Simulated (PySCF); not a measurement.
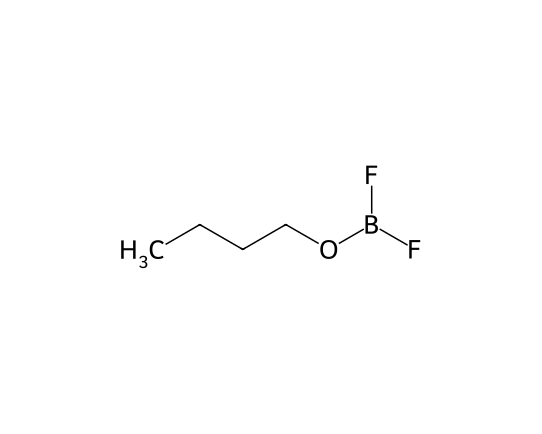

Computed geometry: GFN2-xTB optimisation. No frequency run is at hand to confirm it as a minimum. Level of theory: PBE0/def2-SVPD, gas phase (PySCF 2.14.0). Excitations: vertical, linear response.

Computed properties:

The species is C4H9BF2O (`CCCCOB(F)F`).
- dipole moment: 3.01 D
- HOMO energy (Kohn–Sham orbital): −9.13 eV
- LUMO energy (Kohn–Sham orbital): 0.36 eV
- HOMO–LUMO gap: 9.50 eV
- mean static polarisability: 66.6 bohr³
- lowest vertical singlet excitation: 8.35 eV
- its oscillator strength: 0.006
- brightest of the 8 lowest singlets: 9.11 eV
- its oscillator strength: 0.04

The geometry is semi-empirical. Around B such bond lengths and angles can be off by a tenth of an ångström or more and by several degrees, and values that hang on the shape move with them.

The TDDFT PBE0/def2-SVPD run behind this (17 atoms in its input) took 97 s (wall time) on one thread of Arm Neoverse N1, with a peak memory of 0.98 GiB. The host was shared, so the time is rough.
